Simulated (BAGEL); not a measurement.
# C2H4FNSi (SMILES N#CC[SiH2]F) at HF/3-21G (density fitting with qzvpp-jkfit)

Aim: the vertical ionisation energy of C2H4FNSi at HF/3-21G (density fitting with qzvpp-jkfit), from 2 runs. 

The calculation is run with BAGEL 1.2.2.

5 further runs of the same task are left out: 4 that didn't finish, 1 set aside as unsound or not needed.

### 1 The molecule

The species is C2H4FNSi (9 atoms), meant as a singlet with charge 0. SMILES: `N#CC[SiH2]F`. The shape is that of a GFN2-xTB optimisation. This is one conformer, not always the lowest.

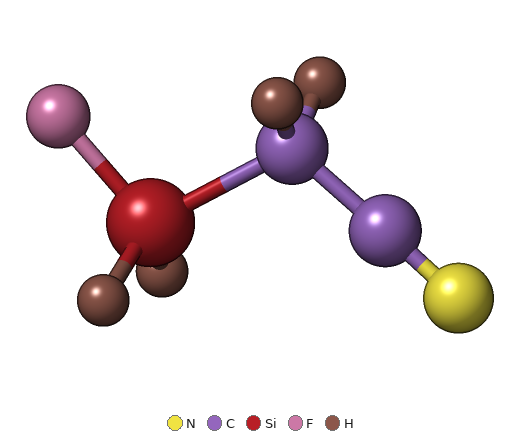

Viewed from a chosen angle; nitrogen yellow, carbon purple, silicon red, fluorine pink, hydrogen brown.

### 2 A single-point energy at HF/3-21G (density fitting with qzvpp-jkfit)

The input, job.json:

```json
{ "bagel" : [

{
  "title" : "molecule",
  "basis" : "3-21g",
  "df_basis" : "qzvpp-jkfit",
  "angstrom" : "true",
  "geometry" : [
    { "atom" : "N", "xyz" : [       1.503500,      -2.128930,       0.860970 ] },
    { "atom" : "C", "xyz" : [       1.195660,      -1.119080,       0.420570 ] },
    { "atom" : "C", "xyz" : [       0.783360,       0.136220,      -0.123400 ] },
    { "atom" : "Si", "xyz" : [      -1.117240,       0.345610,      -0.072670 ] },
    { "atom" : "F", "xyz" : [      -1.366070,       1.801200,      -0.716030 ] },
    { "atom" : "H", "xyz" : [       1.141490,       0.201070,      -1.154080 ] },
    { "atom" : "H", "xyz" : [       1.263530,       0.935560,       0.446630 ] },
    { "atom" : "H", "xyz" : [      -1.788620,      -0.596270,      -0.950550 ] },
    { "atom" : "H", "xyz" : [      -1.615620,       0.424600,       1.288560 ] }
  ]
},

{
  "title" : "hf"
},

{
  "title" : "print",
  "file" : "orbitals.molden",
  "orbitals" : "true"
}

]}
```

Command:

```
$ BAGEL_NUM_THREADS=1 BAGEL job.json > job.out
```

Log:

```text
* using 1 threads per process

  ===============================================================
  ===============================================================

  *** Geometry ***

  { "atom" : "N", "xyz" : [      2.841203,     -4.023095,      1.626998 ] },
  { "atom" : "C", "xyz" : [      2.259470,     -2.114755,      0.794762 ] },
  { "atom" : "C", "xyz" : [      1.480336,      0.257418,     -0.233192 ] },
  { "atom" : "Si", "xyz" : [     -2.111278,      0.653108,     -0.137326 ] },
  { "atom" : "F", "xyz" : [     -2.581498,      3.403775,     -1.353101 ] },
  { "atom" : "H", "xyz" : [      2.157103,      0.379967,     -2.180895 ] },
  { "atom" : "H", "xyz" : [      2.387726,      1.767952,      0.844008 ] },
  { "atom" : "H", "xyz" : [     -3.380002,     -1.126787,     -1.796279 ] },
  { "atom" : "H", "xyz" : [     -3.053079,      0.802378,      2.435025 ] },

  Number of auxiliary basis functions:      504

  Since a DF basis is specified, we compute 2- and 3-index integrals:
    o Being stored without compression. Storage requirement is 0.013 GB

  Number of basis functions:       57
  Number of electrons      :       46

    * METHOD: MOLECULE                             0.16

  *** RHF ***

  === Nuclear Repulsion ===
   201.4093945368

      * DIIS with orbital gradients will be used.

  === RHF iteration (3-21g) ===
      0       -517.91537860          0.02691818           0.04
      1       -518.02481039          0.02212434           0.04
      2       -518.13018042          0.00269932           0.04
      3       -518.13262607          0.00133423           0.04
      4       -518.13315463          0.00021098           0.04
      5       -518.13318290          0.00007619           0.04
      6       -518.13318584          0.00002136           0.04
      7       -518.13318613          0.00000528           0.04
      8       -518.13318614          0.00000305           0.04
      9       -518.13318614          0.00000098           0.04
     10       -518.13318614          0.00000048           0.04
     11       -518.13318614          0.00000025           0.04
     12       -518.13318614          0.00000012           0.04
     13       -518.13318614          0.00000004           0.04
     14       -518.13318614          0.00000002           0.04
     15       -518.13318614          0.00000001           0.04
    * SCF iteration converged.

    * Permanent dipole moment:
           (    0.329468,    -0.572913,     0.240818) a.u.

    * METHOD: HF                                   0.68

    * METHOD: PRINT                                0.01

  ===============================================================
```

It took 1.1 s on 1 thread of Arm Neoverse V2, shared host; peak memory 0.093 GiB.

### 3 The doublet cation, same level

The input, input.json:

```json
{ "bagel": [

{
  "title": "molecule",
  "basis": "3-21g",
  "df_basis": "qzvpp-jkfit",
  "angstrom": true,
  "geometry": [
    { "atom": "N", "xyz": [       1.503500,      -2.128930,       0.860970 ] },
    { "atom": "C", "xyz": [       1.195660,      -1.119080,       0.420570 ] },
    { "atom": "C", "xyz": [       0.783360,       0.136220,      -0.123400 ] },
    { "atom": "Si", "xyz": [      -1.117240,       0.345610,      -0.072670 ] },
    { "atom": "F", "xyz": [      -1.366070,       1.801200,      -0.716030 ] },
    { "atom": "H", "xyz": [       1.141490,       0.201070,      -1.154080 ] },
    { "atom": "H", "xyz": [       1.263530,       0.935560,       0.446630 ] },
    { "atom": "H", "xyz": [      -1.788620,      -0.596270,      -0.950550 ] },
    { "atom": "H", "xyz": [      -1.615620,       0.424600,       1.288560 ] }
  ]
},

{
  "title": "uhf",
  "charge": 1,
  "nopen": 1
},

{
  "title": "print",
  "file": "orbitals.molden",
  "orbitals": true
}

]}
```

Command:

```
$ BAGEL_NUM_THREADS=1 BAGEL input.json > input.out
```

Log:

```text
* using 1 threads per process

  ===============================================================
  ===============================================================

  *** Geometry ***

  { "atom" : "N", "xyz" : [      2.841203,     -4.023095,      1.626998 ] },
  { "atom" : "C", "xyz" : [      2.259470,     -2.114755,      0.794762 ] },
  { "atom" : "C", "xyz" : [      1.480336,      0.257418,     -0.233192 ] },
  { "atom" : "Si", "xyz" : [     -2.111278,      0.653108,     -0.137326 ] },
  { "atom" : "F", "xyz" : [     -2.581498,      3.403775,     -1.353101 ] },
  { "atom" : "H", "xyz" : [      2.157103,      0.379967,     -2.180895 ] },
  { "atom" : "H", "xyz" : [      2.387726,      1.767952,      0.844008 ] },
  { "atom" : "H", "xyz" : [     -3.380002,     -1.126787,     -1.796279 ] },
  { "atom" : "H", "xyz" : [     -3.053079,      0.802378,      2.435025 ] },

  Number of auxiliary basis functions:      504

  Since a DF basis is specified, we compute 2- and 3-index integrals:
    o Being stored without compression. Storage requirement is 0.013 GB

  Number of basis functions:       57
  Number of electrons      :       46

    * METHOD: MOLECULE                             0.16

  *** Open-shell HF ***

  === Nuclear Repulsion ===
   201.4093945368

      * DIIS with orbital gradients will be used.

  === UHF iteration (3-21g) ===
      0       -517.46113721          0.05489760           0.07
      1       -517.58003732          0.04796159           0.07
      2       -517.61591041          0.04288918           0.07
      3       -517.72136955          0.00352291           0.07
      4       -517.72395803          0.00186639           0.07
      5       -517.72601649          0.00124542           0.07
      6       -517.72779410          0.00093835           0.07
      7       -517.72909273          0.00054365           0.07
      8       -517.72959858          0.00029686           0.07
      9       -517.72978095          0.00018763           0.07
     10       -517.72984812          0.00011657           0.07
     11       -517.72986461          0.00009387           0.07
     12       -517.72987467          0.00004456           0.07
     13       -517.72987662          0.00002542           0.07
     14       -517.72987719          0.00001844           0.07
     15       -517.72987753          0.00001534           0.07
     16       -517.72987794          0.00001239           0.07
     17       -517.72987851          0.00000754           0.07
     18       -517.72987865          0.00000527           0.07
     19       -517.72987871          0.00000410           0.07
     20       -517.72987874          0.00000274           0.07
     21       -517.72987875          0.00000151           0.08
     22       -517.72987876          0.00000108           0.07
     23       -517.72987876          0.00000081           0.07
     24       -517.72987876          0.00000058           0.07
     25       -517.72987876          0.00000041           0.07
     26       -517.72987876          0.00000029           0.07
     27       -517.72987876          0.00000022           0.07
     28       -517.72987876          0.00000018           0.07
     29       -517.72987876          0.00000014           0.07
     30       -517.72987876          0.00000008           0.08
     31       -517.72987876          0.00000006           0.08
     32       -517.72987876          0.00000004           0.07
     33       -517.72987876          0.00000002           0.07
     34       -517.72987876          0.00000001           0.07
     35       -517.72987876          0.00000001           0.07
     36       -517.72987876          0.00000001           0.07
    * SCF iteration converged.

    * S^2 (UHF) is 0.7978

    * Permanent dipole moment:
           (   -1.243517,     0.958019,    -0.338249) a.u.

    * METHOD: UHF                                  2.78

    * METHOD: PRINT                                0.01

  ===============================================================
```

It took 3.3 s on 1 thread of Arm Neoverse V2, shared host; peak memory 0.093 GiB.

### 4 Outcome

At HF/3-21G (density fitting with qzvpp-jkfit):

| quantity | value |
| --- | --- |
| singlet C2H4FNSi: total energy | -518.13319 Eh |
| singlet C2H4FNSi: dipole moment | 1.79 D |
| singlet C2H4FNSi: HOMO energy | -12.07 eV |
| singlet C2H4FNSi: LUMO energy | 3.76 eV |
| singlet C2H4FNSi: HOMO–LUMO gap | 15.83 eV |
| doublet cation: total energy | -517.72988 Eh |
| doublet cation: ⟨S²⟩ | 0.798 |
| vertical ionisation energy (to the doublet cation) | 10.975 eV |

The vertical ionisation energy comes to 10.97 eV (1059 kJ/mol). −ε(HOMO) before ionisation, 12.07 eV, is 1.10 eV above this ionisation energy.
